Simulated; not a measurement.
**Lu2AsP: Wannier-function calculation**

System: Lu2AsP (4 atoms in the cell).
Method: maximally localised Wannier functions of r2SCAN bands, plane waves, PAW, no spin polarisation.

The structure was built on a prototype by a generator; it need not be a known phase. The geometry comes from this level: r2SCAN. It belongs to a series of runs on one base structure; here: all s p, disentangled. Figures and captions count atoms from 1; the log counts them from 0 in places.

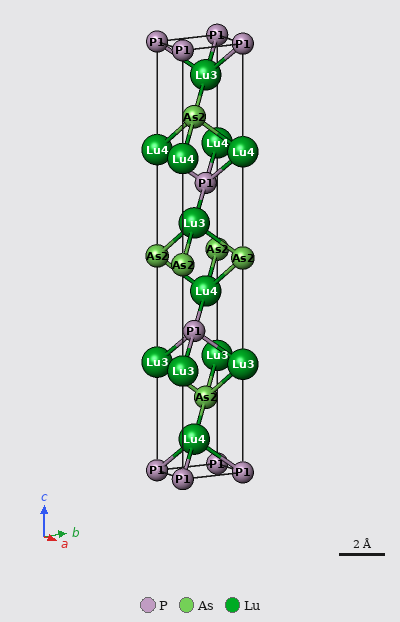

*The structure as given in the input (ball-and-stick view of the cell 3 times as large as that of the calculation, set on its symmetry axes, seen slightly off an axis; atoms are numbered from 1 in the order of the input). An atom can appear more than once, as a periodic image.*

Near neighbours in the periodic cell (some may lie outside the picture): P has 6 Lu at 2.77 Å; As has 6 Lu at 2.82 Å; Lu has 3 As at 2.82 Å and 3 P at 2.77 Å.

**Input file**
```yaml
crystal:
  lattice:
    - [1.9790096187, 1.1425817361, 6.464286171]
    - [-1.9790096187, 1.1425817361, 6.464286171]
    - [0.0, -2.2851634722, 6.464286171]
  atoms:
    - { symbol: P, position: [1.0, 0.0, 0.0] }
    - { symbol: As, position: [0.5, 0.5, 0.5] }
    - { symbol: Lu, position: [0.2521726356, 0.2521726356, 0.2521726356] }
    - { symbol: Lu, position: [0.7478273644, 0.7478273644, 0.7478273644] }
kpoints:
  mp_grid: { grid: [6, 6, 6] }
  band_path:
    path:
      - [[0.0, 0.0, 0.0], [0.5, 0.5, 0.5], [0.8125055933182, 0.1874944066818, 0.5]]
      - [[0.5, -0.1874944066818, 0.1874944066818], [0.5, -9.379137119558e-17, 1.222711818654e-17], [0.0, 0.0, 0.0], [0.3437472033409, -0.3437472033409, -2.778287467585e-18]]
      - [[0.6562527966591, -1.169037494697e-16, 0.3437472033409], [0.5, -1.875827423912e-16, 0.5], [0.0, 0.0, 0.0]]
    npoints: 10
hamiltonian:
  xc: r2scan
scf:
  occupations: { method: fermi_dirac, width: 0.02 }
  n_extra_bands: 16
output:
  forces: false
  stress: false
  eigenvalues: true
  wannier:
    kmesh: [6, 6, 6]
    projections:
      - { species: P, l: s, shell: 3 }
      - { species: P, l: p, shell: 3 }
      - { species: As, l: s, shell: 4 }
      - { species: As, l: p, shell: 4 }
      - { species: Lu, l: s, shell: 6 }
      - { species: Lu, l: p, shell: 6 }
    minimise: true
    write_hr: true
    conv_tol: 1.0e-08
    max_iter: 3000
    disentanglement: { window: [-12.45, 29.55], frozen_window: [8.55, 15.05] }
```

**File wannier.win**
```
! dft wannier90 interface
! projections by site (counted from 0) and shell: 0 3S, 0 3P, 1 4S, 1 4P, 2 6S, 3 6S, 2 6P, 3 6P
! states of the run's bands (counted from 1): 1-60
num_bands = 60
num_wann  = 16
num_iter  = 2000
conv_tol = 1e-8
conv_window = 5
dis_win_min = -12.45
dis_win_max = 29.55
dis_froz_min = 8.55
dis_froz_max = 15.05
dis_num_iter = 10000
guiding_centres = true
write_hr = true

begin unit_cell_cart
Ang
       1.9790096187127273        1.142581736092652              6.464286171
      -1.9790096187127273        1.142581736092652              6.464286171
                      0.0       -2.285163472185303              6.464286171
end unit_cell_cart

begin atoms_frac
P                        1.0                      0.0                      0.0
As                       0.5                      0.5                      0.5
Lu              0.2521726356             0.2521726356             0.2521726356
Lu              0.7478273644             0.7478273644             0.7478273644
end atoms_frac

mp_grid = 6 6 6
```

Run on 4 threads of Arm Neoverse V2, 24 GiB of memory available, shared host.

Run as:
```bash
dft run input.yaml --threads 4 --pin off --max-ram 3686MiB --backend cpu --events-out ev --progress --plain --runs-dir out
```

**The program's output**
```
basis.fft_grid_basis auto: the FFT boxes are laid along the combinations [[1, 0, -1], [0, 1, -1], [0, 0, 1]] of the cell's own vectors, 3.958, 3.958 and 6.856 Å long. The dense box has 30×30×54 points. Along the cell's own vectors, as sized, it would have 54×54×54, 3.24 times as many. Of the 12 symmetry operations that the crystal satisfies within crystal.symmetry.tolerance (time reversal apart; of a slab, those that keep its plane) the dense box along the cell's own vectors carries 12, and the one as laid loses 8 of those. basis.fft_grid_basis: typed keeps the cell's own vectors: state it where this run's energies or levels are differenced outside the engine with another run's, or held beside a run that keeps those vectors.
Lu: projections on atomic orbitals take those of the free atom [Kr 4d10] 4f14 5s2 5p6 5d1 6s2, of charge +0.00 (hamiltonian.pseudopotentials.projection_atoms); the dataset's partial waves leave at most 5.1e-5 of an orbital's norm unspanned inside its sphere
Lu: the file doesn't list 6p, so it is added from the neutral free atom; the dataset's partial waves leave at most 5.9e-4 of an orbital's norm unspanned inside its sphere
scf.n_extra_bands = 16 over 35 filled bands (N_el = 70.0): the run solves 51 bands
Engine: dft, aarch64-unknown-linux-gnu
Pseudopotentials: kind: paw
Pseudopotential: P, paw, valence charge 5, recommended cutoff 500 eV (meta_gga), P.paw
Pseudopotential: As, paw, valence charge 15, recommended cutoff 500 eV (meta_gga), As.paw
Pseudopotential: Lu, paw, valence charge 25, recommended cutoff 500 eV (meta_gga), Lu.paw
Functional definition: r2SCAN
  parameter k0 = 0.174
  parameter k1 = 0.065
  parameter a1 = 4.9479
  exchange = r2scan_x(k0 = k0, k1 = k1, a1 = a1)
  correlation = r2scan_c
Crystal: 4 atoms, lattice volume = 87.701 Å³
Basis set: ecut = 500 eV, 2243 PW (Γ), FFT grids on a1−a3, a2−a3, a3, exchange–correlation on 120×120×216 points (64 copies of the dense FFT grid, shifted against one another)
Bands: 51, of which v1, the nominal top of the filled ones, is band 35 counted from 1 (34 counted from 0)
Symmetry: 12 space group operations
Space group: R-3m (ITA 166), of the structure as read, at distance tolerance 4.4e-5 Å
k-points: 32 of 216
Non-local potential: P, projectors of the file, l = 0: 2, l = 1: 2, l = 2: 2
Non-local potential: As, projectors of the file, l = 0: 2, l = 1: 2, l = 2: 3, l = 3: 1
Non-local potential: Lu, projectors of the file, l = 0: 3, l = 1: 2, l = 2: 2, l = 3: 3
PAW form: soft (Blöchl's): semilocal exchange-correlation on the pseudo side does not see the compensation charge
PAW frozen core: P, regenerated for the run's functional (the file was generated under x = pbe(κ = 0.804, μ = 0.2195149727645171), c = pbe(β = 0.06672455060314922))
PAW frozen core: As, regenerated for the run's functional (the file was generated under x = pbe(κ = 0.804, μ = 0.2195149727645171), c = pbe(β = 0.06672455060314922))
PAW frozen core: Lu, regenerated for the run's functional (the file was generated under x = pbe(κ = 0.804, μ = 0.2195149727645171), c = pbe(β = 0.06672455060314922))
PAW one-centre angular grid: P, 302 points (default); XC on 160 Gauss nodes
PAW one-centre angular grid: As, 590 points (default); XC on 160 Gauss nodes
PAW one-centre angular grid: Lu, 974 points (default); XC on 160 Gauss nodes
Initial density: superposition of atomic densities (neutral atoms: chi_scale 0, normalization atom), corrected by the library's trained network
Initial wavefunctions: pseudopotential atomic-orbital guess
Functional: x = r2scan, c = r2scan; τ floored in thin density (d = 2e-4 eV/Å³)
SCF iter   1: F=—  HF=-35118.128961 eV  |F-HF|=—  |Δ(HF+E_count)|=         —  Δρ=9.00e-3  dr2=6.63e-2  dr2_τ=4.05e-2  ethr=1.77e-3  ⟨swp⟩=6.1  Hψ=7575  notcnv=0  defer=36
preconditioner: auto → Resta (q_TF=auto, 2.628 Å⁻¹)  ε∞=4.4  [insulator: Δε(μ)=0.342 eV  Ē_g=16.207 eV  σ=0.020 eV  W_gap=0.57  n_scr=28 (ndim 8)  ℏωp=29.7 eV  f_vac=0.000  D(μ)=1.11/eV (n_scr^D=2)  ε∞_Penn≈4.4]
SCF iter   2: F=—  HF=-35118.164141 eV  |F-HF|=—  |Δ(HF+E_count)|=   3.52e-2  Δρ=6.79e-3  dr2=3.51e-2  dr2_τ=6.27e-3  ethr=9.47e-5  ⟨swp⟩=3.6  Hψ=4581  notcnv=0  defer=288
preconditioner: auto → Kerker (q_TF=auto, 2.628 Å⁻¹)  [metal: Δε(μ)=0.016 eV  Ē_g=15.784 eV  σ=0.020 eV  W_gap=0.19  n_scr=28 (ndim 8)  ℏωp=29.7 eV  f_vac=0.000  D(μ)=1.08/eV (n_scr^D=2)]
SCF iter   3: F=—  HF=-35118.139680 eV  |F-HF|=—  |Δ(HF+E_count)|=   2.45e-2  Δρ=3.86e-3  dr2=1.62e-2  dr2_τ=3.72e-4  ethr=5.01e-5  ⟨swp⟩=3.0  Hψ=3445  notcnv=0  defer=287
SCF iter   4: F=—  HF=-35118.139064 eV  |F-HF|=—  |Δ(HF+E_count)|=   6.16e-4  Δρ=6.95e-4  dr2=3.42e-4  dr2_τ=4.01e-5  ethr=2.32e-5  ⟨swp⟩=2.8  Hψ=2335  notcnv=0  defer=287
SCF iter   5: F=—  HF=-35118.138889 eV  |F-HF|=—  |Δ(HF+E_count)|=   1.76e-4  Δρ=5.15e-4  dr2=1.68e-4  dr2_τ=7.45e-6  ethr=4.88e-7  ⟨swp⟩=2.2  Hψ=2594  notcnv=0  defer=287
SCF iter   6: F=—  HF=-35118.138929 eV  |F-HF|=—  |Δ(HF+E_count)|=   4.05e-5  Δρ=2.20e-4  dr2=8.63e-5  dr2_τ=1.33e-6  ethr=2.39e-7  ⟨swp⟩=2.0  Hψ=2464  notcnv=0  defer=287
SCF iter   7: F=—  HF=-35118.138928 eV  |F-HF|=—  |Δ(HF+E_count)|=   5.48e-7  Δρ=6.94e-5  dr2=1.22e-5  dr2_τ=1.19e-7  ethr=1.23e-7  ⟨swp⟩=2.0  Hψ=2048  notcnv=0  defer=287
SCF iter   8: F=—  HF=-35118.138929 eV  |F-HF|=—  |Δ(HF+E_count)|=   4.95e-7  Δρ=2.01e-5  dr2=1.59e-6  dr2_τ=9.00e-9  ethr=1.74e-8  ⟨swp⟩=2.0  Hψ=2052  notcnv=0  defer=287
SCF iter   9: F=—  HF=-35118.138929 eV  |F-HF|=—  |Δ(HF+E_count)|=   2.79e-7  Δρ=6.22e-6  dr2=1.47e-7  dr2_τ=4.74e-9  ethr=2.28e-9  ⟨swp⟩=2.0  Hψ=2458  notcnv=0  defer=287
SCF iter  10: F=-35118.138929 eV  HF=-35118.138929 eV  |F-HF|=7.91e-9  |Δ(HF+E_count)|=   2.90e-8  Δρ=3.33e-6  dr2=2.26e-8  dr2_τ=2.80e-10  ethr=1.43e-10  ⟨swp⟩=10.2  Hψ=8017  notcnv=0
SCF 1 converged in 10 iterations: F = -35118.138929 eV  dr2 = 2.26e-8
  greatest PAW one-centre occupation: 0.999 electrons in one spin orbital (limit 2), on the As atom at site 1 (counted from 0), in its partial waves of l = 2
```

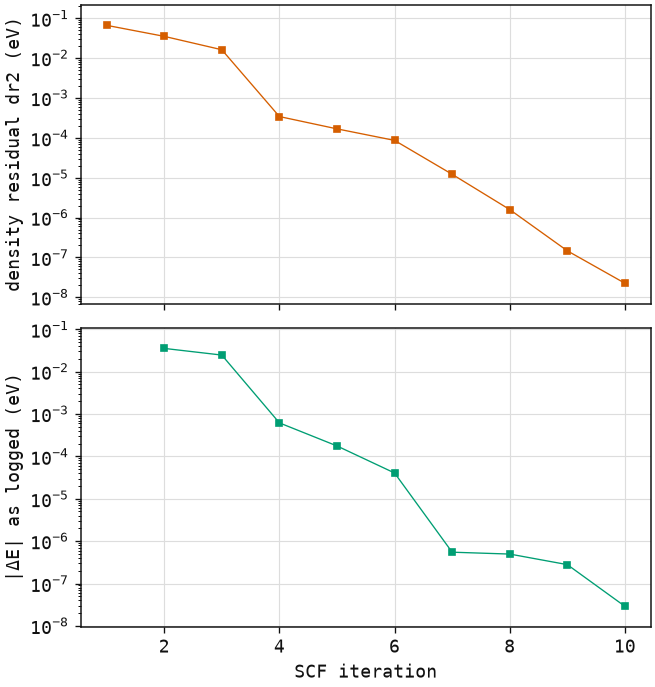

*Convergence of the self-consistent field: density residual dr2 and size of the energy change against the SCF iteration.*

The residual falls at every step.

```
NSCF: frozen V_eff on 73 k-points
NSCF: frozen V_eff on 35 k-points
the Wannier pass solved 35 of the 216 points of its mesh, and has the states at the others by symmetry: states obtained by the crystal's operations at points that were solved too leave a residual of 8.83e-13 eV (read by the count's bands and the next), within 8.33e-6 eV
NSCF: frozen V_eff on 35 k-points
the Wannier pass solved 35 of the 216 points of its mesh, and has the states at the others by symmetry: states obtained by the crystal's operations at points that were solved too leave a residual of 1.19e-12 eV (read by the count's bands and the next), within 8.33e-6 eV
SCF converged after 10 iterations
Free energy (F): -35118.138929 eV
Harris-Foulkes:  -35118.138929 eV  (|F-HF|=7.91e-9)
Internal energy: -35118.137678 eV  (E = F + TS)
E sigma→0 (E₀):  -35118.138304 eV
Entropy (-TS):   -0.001250 eV (-0.313 meV/atom)
Fermi energy:    13.074699 eV
--- Per-component energies (eV) ---
  E_band       = -206.561804
  E_kinetic    = 1015.935883
  E_local      = -15571.924757  (includes V_loc(G=0)·N_el)
  E_nonlocal   = 501.309504
  E_hartree    = 6804.003020
  E_xc         = -565.858214
  E_vxc        = -738.620053  (∫ρ·V_xc dr)
  E_paw        = -17189.492649  (= ΣΔE_a)
  E_vpaw       = 939.959604  (= ΣTr[D̂ρ^β])
  E_aug_tail   = 0.000021  (compensation charges beyond the density's cutoff)
  E_vtau       = 38.773319  (kinetic-family band-sum trace: ∫τ·v_τ [+ j·A + Jᵃ·Aᵃ] dr)
  E_ewald      = -10111.917283
  E_core_change = -0.193204  (= ΣΔE_core)
  E_smearing   = -0.001250  (= −TS)
  E_closure    = 0.000000  (closes the sum)
  Σ components = -35118.138929   (vs F -35118.138929, Δ=0.00e0)
--- Band table (eV; the first three rows and the last of 32) ---
  k-point 0: bands = ["-44.5810", "-44.5762", "-22.0324", "-22.0324", "-22.0143", "-22.0119", "-22.0119", "-14.7369", "-14.5848", "-14.5848", "-14.5751", "-14.5722", "-14.5722", "1.1185", "3.0695", "7.7870", "8.1935", "8.1935", "8.1952", "8.2507", "8.2595", "8.2595", "8.2672", "8.2832", "8.2832", "8.2974", "8.2974", "8.2984", "8.3001", "8.3104", "10.7072", "10.7072", "13.5136", "13.5493", "13.5493", "14.7981", "14.7981", "14.8161", "15.6125", "15.6125", "17.3047", "17.6539", "17.8305", "17.8305", "17.9312", "20.7206", "20.7206", "22.1409", "22.5755", "22.5755", "25.7045"]
  k-point 1: bands = ["-44.5799", "-44.5758", "-22.0324", "-22.0323", "-22.0140", "-22.0119", "-22.0115", "-14.7197", "-14.6143", "-14.6040", "-14.5909", "-14.5797", "-14.5788", "1.4450", "3.0146", "8.1219", "8.1878", "8.2042", "8.2097", "8.2557", "8.2613", "8.2697", "8.2762", "8.2817", "8.2870", "8.2894", "8.2907", "8.2956", "8.2967", "8.3893", "10.4739", "10.8172", "11.4950", "12.4861", "12.6540", "14.6575", "15.6558", "15.8178", "16.4865", "16.7778", "17.1401", "17.2594", "17.5670", "19.2854", "19.5824", "19.7147", "20.6579", "22.8921", "23.2004", "23.4323", "24.1030"]
  k-point 2: bands = ["-44.5775", "-44.5751", "-22.0323", "-22.0321", "-22.0136", "-22.0119", "-22.0108", "-14.6810", "-14.6689", "-14.6647", "-14.6024", "-14.5957", "-14.5952", "2.1730", "2.9870", "8.1811", "8.2089", "8.2284", "8.2460", "8.2602", "8.2632", "8.2677", "8.2678", "8.2724", "8.2788", "8.2815", "8.2826", "8.2904", "8.2962", "9.1192", "9.5539", "10.0219", "11.0085", "11.2990", "11.8060", "14.5252", "15.5822", "16.7939", "17.2178", "17.5951", "17.9178", "18.1817", "18.3109", "19.0268", "19.8182", "20.9166", "21.1175", "22.8519", "23.2237", "23.6375", "23.6589"]
  k-point 31: bands = ["-44.5791", "-44.5780", "-22.0324", "-22.0324", "-22.0143", "-22.0119", "-22.0119", "-14.6677", "-14.6464", "-14.5828", "-14.5828", "-14.5743", "-14.5743", "1.7193", "2.1410", "8.1624", "8.1682", "8.2233", "8.2233", "8.2358", "8.2358", "8.2602", "8.2628", "8.2768", "8.2768", "8.2817", "8.2817", "8.2991", "8.2994", "10.0703", "10.2968", "11.4284", "11.4284", "11.8798", "11.8798", "15.5356", "15.7287", "15.7287", "15.7468", "16.1604", "16.1604", "18.5012", "18.5012", "18.7795", "18.7795", "20.2680", "20.4007", "22.9480", "23.3186", "24.3792", "24.3792"]
Wannier search: line search 1 of at most 3000: gauge-dependent spread (as the search counts it) 262.4198794 Å², largest recent change 9.8e0 Å² and fall left 1.3e2 Å² against conv_tol 1.0e-8 Å², 0 stops escaped
Wannier search: line search 100 of at most 3000: gauge-dependent spread (as the search counts it) 5.3081546 Å², largest recent change 4.9e-5 Å² and fall left 1.2e-6 Å² against conv_tol 1.0e-8 Å², 0 stops escaped
WARN: [file] 56 periodic images of 56 elements of H(R) lie 4.88e-4 to 1.95e-3 Å beyond their element's nearest image, near the 9.77e-4 Å window within which an element is shared among its images; whether they share it moves the interpolated H(k) by 5.8e-3 eV (Frobenius norm, root mean square over the Brillouin zone); at the model's own mesh points H(k) does not change
```

**File wannier.spreads.toml**
```
omega_i_ang2 = 30.64440696879342
omega_d_ang2 = 0.0026448237340058857
omega_od_ang2 = 5.305467697360418
omega_total_ang2 = 35.95251948988784
least_projectability = 4.9599422933545797e-14
b_vectors_match_mmn = true
n_iter = 129
converged = true
rejected_fitted_steps = 3
dis_converged = true
dis_n_iter = 908
dis_n_moved = 1
dis_level_miss = 0.013531660959770719

[[wannier]]
r = [0.00024136698422953128, 0.02534651693171227, 4.805536089149871]
spread = 0.8222862544336138

[[wannier]]
r = [-0.09561369921033439, 0.049662513581128366, 4.903854211278401]
spread = 1.2629727887973523

[[wannier]]
r = [0.09733264138063522, -2.2371526061109694, 11.37996154716365]
spread = 1.3855144722904242

[[wannier]]
r = [-1.9581677764813228, 1.0781421544196155, 11.424057510227563]
spread = 2.0603471145019228

[[wannier]]
r = [1.9564915946922345, 3.3640247406378156, 4.955592889070842]
spread = 2.086124758330918

[[wannier]]
r = [1.9790225074028107, -3.444326620751051, 14.472811469967441]
spread = 2.3366505253920025

[[wannier]]
r = [1.9649596617293295, 1.1504626365866217, 1.5450687606768954]
spread = 2.3373728304690333

[[wannier]]
r = [-1.9649423307889795, -1.1346983620682944, 8.009333049087486]
spread = 2.3373919587569105

[[wannier]]
r = [1.9791873016634187, 1.2557222867788258, 5.805901364658596]
spread = 2.4656661287422708

[[wannier]]
r = [0.00018397719695828068, 1.6331915159335324, 13.080782193220614]
spread = 2.617439142960393

[[wannier]]
r = [1.448275927508407, 1.4268263249502204, 6.74122323217169]
spread = 2.6465414030661947

[[wannier]]
r = [2.5092917669529133, 1.427301605751207, 6.7415734724646725]
spread = 2.6467385663163796

[[wannier]]
r = [0.0002381830834610412, -0.12329199098430722, 10.418149959303268]
spread = 2.657558069097476

[[wannier]]
r = [0.00033508246145993813, -1.6099027984664462, 16.013733503727394]
spread = 2.757963321219904

[[wannier]]
r = [0.5542798959641388, -0.28487849629166495, 9.395067724719825]
spread = 2.7659598504125853

[[wannier]]
r = [-0.5548452437703963, -0.28425194975728646, 9.395579056330618]
spread = 2.7659923051030546

[[curvature_check]]
after_line_search = 129
omega_tilde_before_ang2 = 5.308112521094423
krylov_steps = 56
lowest_ritz_value_ang2 = 0.000617234490433241
residual_ang2 = 5.118334524109938e-12
settled = true
outcome = "no-negative-curvature"
```

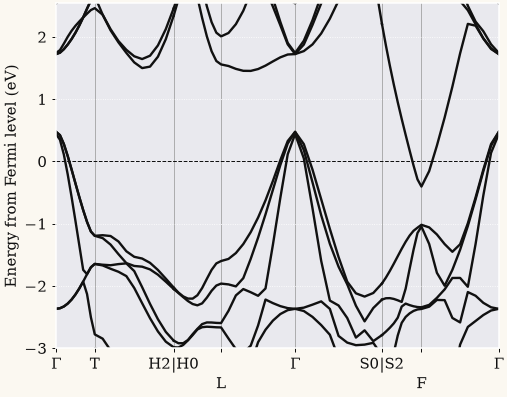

*Band structure along Γ–T–H2|H0–L–Γ–S0|S2–F–Γ, with energies from the Fermi level.*

Bands cross the Fermi level: a metal at this level of theory.

**Key numbers**

```csv
quantity,value
outcome,converged
space group (tolerance 0.01 Å),R-3m (166)
electrons treated,70
free energy,−35118.1389 eV
total spread of the Wannier functions,35.953 Å²
Fermi energy,13.075 eV
band gap,none (metallic)
wall time,2.6 min (CPU time 9.9 min)
peak memory,1.1 GiB
```
